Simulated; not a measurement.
# Emission and its phonon sideband

A model of a colour centre with displaced harmonic modes; the modes are chosen for illustration and stand for no material. The left panel shows four vibrations and how strongly an electronic transition excites each, the right one the spectrum that follows at 300 K. The transition without any vibration lies at 2.754 eV (dashed).

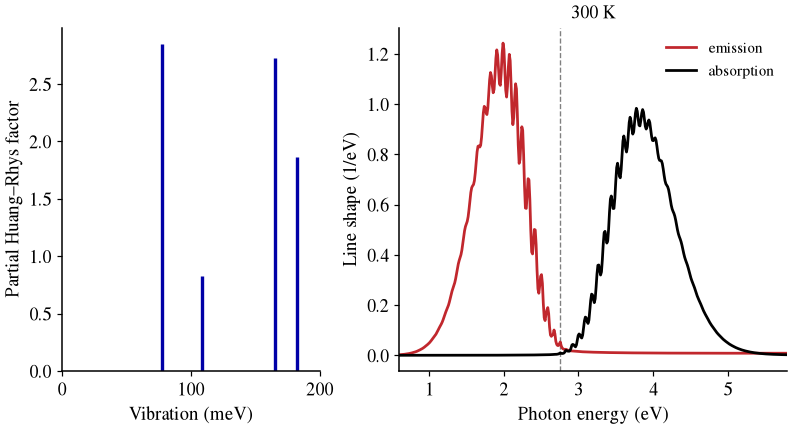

The Huang–Rhys factors add up to 8.27, the mean number of quanta that the transition leaves behind at low temperature. The mode at 165.3 meV carries the largest part of the relaxation energy, which is 1.10 eV in all. At absolute zero the zero-phonon line has a share exp(−8.27) = 0.00026 of the line shape, before the factor of the photon energy that emission and absorption add, so the spectrum is all sideband. Emission peaks at 1.988 eV and absorption at 3.776 eV, on either side of the zero-phonon line.

Unless a measurement is named, the values are calculated.

The run (sum-sidebands (post-processing)) took 2.9 s on 1 thread of Arm Neoverse N1, shared host.
